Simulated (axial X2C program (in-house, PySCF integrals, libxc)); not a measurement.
Relativistic diatomic calculation, with input and output: RuNa

System: RuNa, single determinant with M_S = 3/2 and |Λ| = 0.
Method: M06, spin-free X2C-1e, Ru dyall-cv3z, Na dyall-cv3z (cores contracted) (axial X2C program (in-house, PySCF integrals, libxc)).

Input file:
```
{"zs": [44, 11], "q": 0, "bas": ["dyall-cv3z", "dyall-cv3z"], "levels": ["PBE0", "HF", "M06"], "cc": true, "r0": 2.8, "thr": -1.0, "nmax": 90, "npts": 10, "nst": 2, "ntry": 6}
```

The line is the task of a batch: nuclear charges, charge, bases, the levels to run, a first guess of the distance and further settings. This report covers M06 without spin-orbit coupling. The log is that of the reference distance 2.768 Å.

Hardware: 1 thread of Arm Neoverse V1, 24 GiB of memory available, shared host.

Launched within a batch (the task file carries these settings):
```bash
python <driver script> task.json out
```

Output:
```
spin-free X2C-1e  M06
basis functions 222  fitting functions 995  grid points 5086
iter        total energy     max residual
   1      -4692.938275170     1.46e-01
   2      -4692.943298007     2.08e-02
   3      -4692.941061134     1.90e-02
   4      -4692.951655479     4.26e-03
   5      -4692.951996969     1.68e-03
   6      -4692.952054655     4.93e-04
   7      -4692.952068858     1.54e-04
   8      -4692.952070771     6.70e-05
   9      -4692.952071209     4.45e-05
  10      -4692.952071341     1.17e-05
  11      -4692.952071358     9.18e-06
  12      -4692.952071361     1.81e-06
  13      -4692.952071361     5.99e-07
converged
one-electron -6661.05763463  Coulomb 2024.94956856  exact exchange -39.55426906  xc functional -109.81927745  nuclear repulsion 92.52954122
```

The points of the curve:

| R (Å) | E (hartree) | dipole (D; origin at the first atom, positive when the second is positive) | highest filled (eV) | lowest empty (eV) |
| --- | --- | --- | --- | --- |
| 2.408 | −4692.943009 | 5.28 | −4.24 | −1.55 |
| 2.519 | −4692.948063 | 5.54 | −4.20 | −1.58 |
| 2.602 | −4692.950326 | 5.73 | −4.17 | −1.60 |
| 2.685 | −4692.951642 | 5.93 | −4.14 | −1.63 |
| 2.768 | −4692.952071 | 6.12 | −4.10 | −1.67 |
| 2.865 | −4692.951822 | 6.35 | −4.06 | −1.73 |
| 2.962 | −4692.950877 | 6.56 | −4.02 | −1.80 |
| 3.086 | −4692.948934 | 6.78 | −3.97 | −1.93 |
| 3.239 | −4692.945831 | 6.91 | −3.93 | −2.24 |
| 3.460 | −4692.940515 | 7.38 | −3.84 | −2.35 |

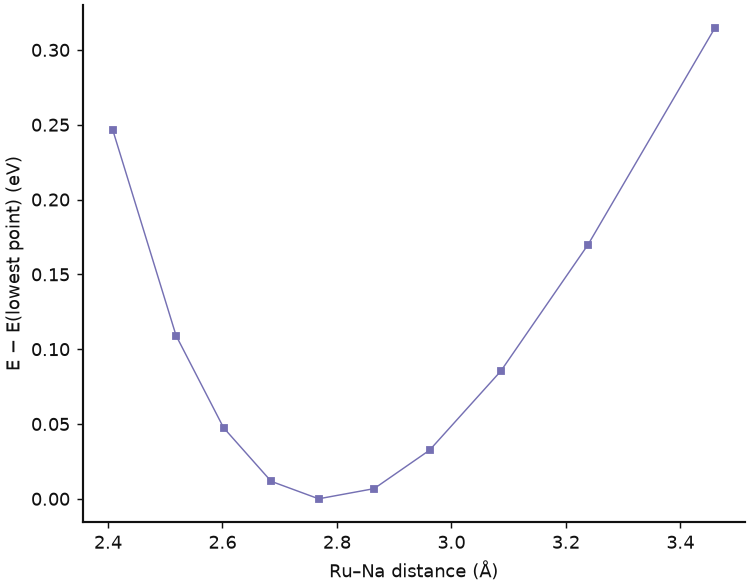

Fig. 1: Energy at 10 bond lengths, for one set of occupations held fixed; the line joins the points. A polynomial of degree 6 through 9 points gives rₑ = 2.783 Å, ωₑ = 188.8 cm⁻¹, ωₑxₑ = 0.78 cm⁻¹ and Bₑ = 0.1160 cm⁻¹. The minimum lies 1.75 eV below Ru + Na, each computed as one determinant at the same level.

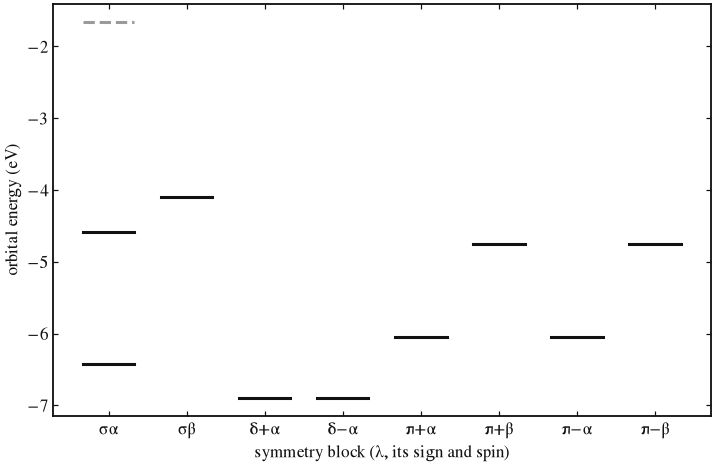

Fig. 2: Orbital energies near the frontier at 2.77 Å, filled (solid) and empty (dashed); a label such as π−α means λ = −1 and α spin. The highest filled orbital (σβ; 54 % Ru s, 34 % Na s) lies at −4.10 eV, the lowest empty one (σα; 39 % Na s, 38 % Na p) at −1.67 eV.

Summary:

| quantity | value |
| --- | --- |
| outcome | converged |
| bond length rₑ | 2.783 Å |
| ωₑ | 188.8 cm⁻¹ |
| energy at the minimum | −4692.95210 hartree |
| depth below the fragments | 1.75 eV |
| largest ⟨S²⟩ along the curve | 3.78 |
| wall time | 12 s |
